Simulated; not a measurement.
# Counting the atoms in a cell of SnGe

SnGe (space group Pmma, No. 51); a = 4.273 Å, b = 4.267 Å and c = 12.195 Å. The picture shows the structure after relaxing cell and atoms with LDA.

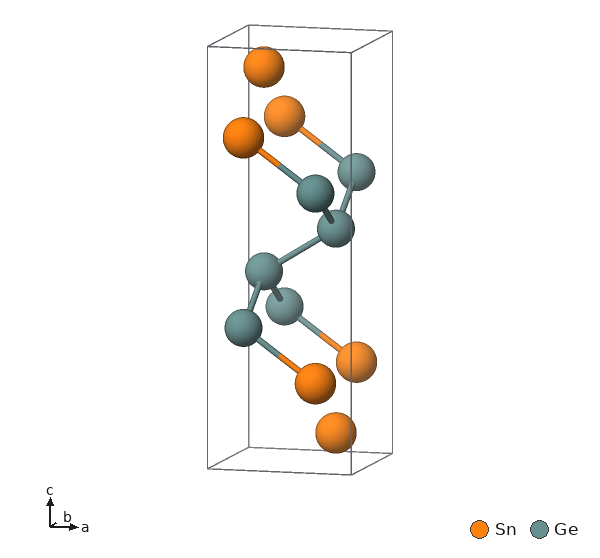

The picture shows more atoms than one cell owns: a corner is shared by eight cells, an edge by four and a face by two. That gives:

| element | place | drawn | share of each | atoms |
| --- | --- | --- | --- | --- |
| Sn | on a face | 4 | 1/2 | 2 |
| Sn | inside | 2 | 1 | 2 |
| Ge | on a face | 4 | 1/2 | 2 |
| Ge | inside | 2 | 1 | 2 |

So the cell holds 4 Sn and 4 Ge, which is four formula units of SnGe.

Its volume is 222.34 Å³ and the atoms in it weigh 765.36 u, so the density is 765.36 × 1.6605 / 222.34 = 5.72 g/cm³.

This arrangement was built for the calculation; it isn't taken from a measured crystal.

Run time: 59 s on 4 threads of Arm Neoverse V1, shared host (cell relaxation, LDA, SnGe, 8 atoms, k-mesh 8×8×3, cutoff 420 eV).
